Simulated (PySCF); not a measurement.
# C4H6O3 (SMILES CC(=O)OC(C)=O): levels of theory compared

We compute a comparison of 6 runs (B3LYP/6-31G*, BHLYP/6-31G*, CAM-B3LYP/6-31G*, M06-2X/6-31G*, M06-L/6-31G*, wB97X/6-31G*) of C4H6O3. 

The calculation is run with PySCF 2.14.0.

1 further run of the same task is left out (set aside as unsound or not needed).

### 1 The molecule

The species is C4H6O3 (13 atoms), meant as a singlet with charge 0. As SMILES, `CC(=O)OC(C)=O`. The coordinates come from a GFN2-xTB relaxation. This is one conformer, not always the lowest.

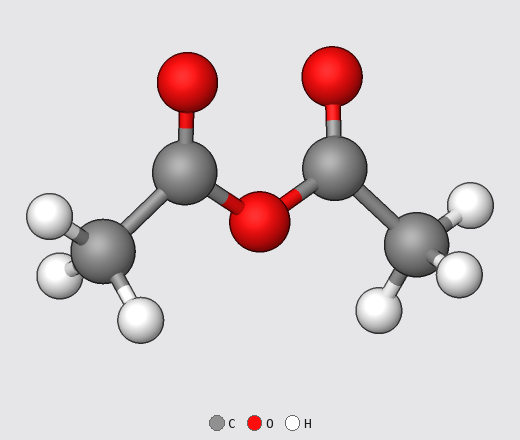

The structure, seen from a chosen angle (carbon grey, oxygen red, hydrogen white).

### 2 A single-point energy at B3LYP/6-31G(d) (spherical functions) (run 1)

Contents of calc.py:

```python
from pyscf import gto, dft

mol = gto.M(
    atom=[
    ('C', (0.772850, -0.770170, 2.085330)),
    ('C', (1.057120, -0.559600, 0.626190)),
    ('O', (2.053950, -0.851720, 0.048060)),
    ('O', (-0.052040, 0.000690, 0.031050)),
    ('C', (-0.037520, 0.538140, -1.237300)),
    ('C', (-1.451320, 0.784710, -1.678340)),
    ('O', (0.950360, 0.788560, -1.849510)),
    ('H', (-0.167460, -1.302280, 2.202340)),
    ('H', (1.584890, -1.330150, 2.537620)),
    ('H', (0.676440, 0.197520, 2.572770)),
    ('H', (-1.450410, 1.334600, -2.613770)),
    ('H', (-1.953460, -0.170630, -1.813590)),
    ('H', (-1.983400, 1.340320, -0.910840)),
],
    verbose=3,
    basis='6-31g*',
    max_memory=1860,
)

ks = dft.RKS(mol, xc='b3lyp')
ks.conv_tol = 1e-10
ks.grids.level = 5
ks.kernel()
if not ks.converged:
    ks = ks.newton().run(ks.mo_coeff, ks.mo_occ)

e_final = ks.e_tot
print('E(%s) = %.9f' % ('B3LYP', e_final))
```

Command:

```
$ OMP_NUM_THREADS=1 python calc.py
```

Log:

```text
converged SCF energy = -381.719159967277
E(B3LYP) = -381.719159967
```

Run time: 73 s. Hardware: 1 thread of Intel Xeon at 2.50GHz (Skylake/Cascade Lake), shared host; peak memory 0.6 GiB.

### 3 A single-point energy at BHLYP/6-31G(d) (spherical functions) (run 2)

Edit calc.py of step 2 so:

```diff
@@ -2,3 +2,3 @@
 
-mol = gto.M(
+system = gto.M(
     atom=[
@@ -18,4 +18,5 @@
 ],
+    spin=0,
+    basis='6-31g*',
     verbose=3,
-    basis='6-31g*',
     max_memory=1860,
@@ -23,10 +24,11 @@
 
-ks = dft.RKS(mol, xc='b3lyp')
-ks.conv_tol = 1e-10
-ks.grids.level = 5
-ks.kernel()
-if not ks.converged:
-    ks = ks.newton().run(ks.mo_coeff, ks.mo_occ)
+mf = dft.RKS(system)
+mf.xc = 'bhandhlyp'
+mf.grids.level = 5
+mf.conv_tol = 1e-10
+mf.kernel()
+if not mf.converged:
+    mf = mf.newton().run(mf.mo_coeff, mf.mo_occ)
 
-e_final = ks.e_tot
-print('E(%s) = %.9f' % ('B3LYP', e_final))
+energy = mf.e_tot
+print('E = %.10f Eh' % energy)
```

Command:

```
$ OMP_NUM_THREADS=1 python calc.py
```

Log:

```text
converged SCF energy = -381.512079950645
E = -381.5120799506 Eh
```

Run time: 68 s. Hardware: 1 thread of Intel Xeon at 2.50GHz (Skylake/Cascade Lake), shared host; peak memory 0.6 GiB.

### 4 The energy at CAM-B3LYP/6-31G(d) (spherical functions) (run 3)

Contents of job.py:

```python
# acetic anhydride
from pyscf import gto, dft

mol = gto.M(
    atom='''
C      0.772850    -0.770170     2.085330
C      1.057120    -0.559600     0.626190
O      2.053950    -0.851720     0.048060
O     -0.052040     0.000690     0.031050
C     -0.037520     0.538140    -1.237300
C     -1.451320     0.784710    -1.678340
O      0.950360     0.788560    -1.849510
H     -0.167460    -1.302280     2.202340
H      1.584890    -1.330150     2.537620
H      0.676440     0.197520     2.572770
H     -1.450410     1.334600    -2.613770
H     -1.953460    -0.170630    -1.813590
H     -1.983400     1.340320    -0.910840
''',
    basis='6-31g*',
    verbose=3,
    max_memory=1860,
    spin=0,
)

mf = dft.RKS(mol, xc='cam-b3lyp')
mf.conv_tol = 1e-10
mf.grids.level = 5
mf.kernel()
if not mf.converged:
    mf = mf.newton().run(mf.mo_coeff, mf.mo_occ)

energy = mf.e_tot
print(f'total energy: {energy:.8f} hartree')
```

Command:

```
$ OMP_NUM_THREADS=1 python job.py
```

Log:

```text
converged SCF energy = -381.557713390368
total energy: -381.55771339 hartree
```

Wall time 2 min (1 thread of Intel Xeon at 2.50GHz (Skylake/Cascade Lake), shared host); peak memory 0.6 GiB.

Runs 4 to 5 aren't shown in full; the table further down has their settings and results.

### 5 The energy at wB97X/6-31G(d) (spherical functions) (run 6)

Contents of input.py:

```python
from pyscf import gto, dft

mol = gto.Mole()
mol.atom = '''
C      1.460475    -1.455410     3.940703
C      1.997667    -1.057491     1.183328
O      3.881403    -1.609518     0.090820
O     -0.098341     0.001304     0.058676
C     -0.070903     1.016937    -2.338158
C     -2.742597     1.482887    -3.171603
O      1.795920     1.490162    -3.495067
H     -0.316454    -2.460953     4.161819
H      2.995008    -2.513619     4.795407
H      1.278286     0.373259     4.861831
H     -2.740878     2.522028    -4.939309
H     -3.691504    -0.322444    -3.427188
H     -3.748083     2.532838    -1.721238
'''
mol.spin = 0
mol.basis = '6-31g*'
mol.max_memory = 1860
mol.unit = 'bohr'
mol.verbose = 4
mol.build()

ks = dft.RKS(mol, xc='wb97x')
ks.conv_tol = 1e-10
ks.grids.level = 5
ks.kernel()
if not ks.converged:
    ks = ks.newton().run(ks.mo_coeff, ks.mo_occ)

etot = ks.e_tot
print('Final energy', etot)
```

Command:

```
$ OMP_NUM_THREADS=1 python input.py
```

Log:

```text
PySCF version 2.14.0

[... 84 lines left out ...]
converged SCF energy = -381.628436082847
Final energy -381.6284360828467
```

Run time: 2.1 min. Hardware: 1 thread of Intel Xeon at 2.50GHz (Skylake/Cascade Lake), shared host; peak memory 0.6 GiB.

### 6 The series

| run | level | energy (Eh) | dipole moment (D) | HOMO energy (eV) | LUMO energy (eV) | wall time |
| --- | --- | --- | --- | --- | --- | --- |
| 1 | B3LYP/6-31G* (spherical functions) | -381.719160 | 4.15 | -7.19 | -0.66 | 73 s |
| 2 | BHLYP/6-31G* (spherical functions) | -381.512080 | 4.42 | -9.14 | 0.86 | 68 s |
| 3 | CAM-B3LYP/6-31G* (spherical functions) | -381.557713 | 4.22 | -8.90 | 0.86 | 2 min |
| 4 | M06-2X/6-31G* (spherical functions) | -381.562094 | 4.21 | -9.16 | 0.65 | 1.9 min |
| 5 | M06-L/6-31G* (spherical functions) | -381.681270 | 4.14 | -6.25 | -1.35 | 2 min |
| 6 | wB97X/6-31G* (spherical functions) | -381.628436 | 4.24 | -9.95 | 1.93 | 2.1 min |

### 7 What came out

| quantity | value |
| --- | --- |
| run 6: total energy | -381.62844 Eh |
| run 6: dipole moment | 4.24 D |
| run 6: HOMO energy | -9.95 eV |
| run 6: LUMO energy | 1.93 eV |
| run 6: HOMO–LUMO gap | 11.88 eV |

What this shows: The dipole moment (its size) runs from 4.14 D (M06-L/6-31G*) to 4.42 D (BHLYP/6-31G*). The HOMO–LUMO gap runs from 4.90 eV (M06-L/6-31G*) to 11.88 eV (wB97X/6-31G*). Totals of different functionals can't be ranked against each other. All runs together took 10 min, the longest 2.1 min.
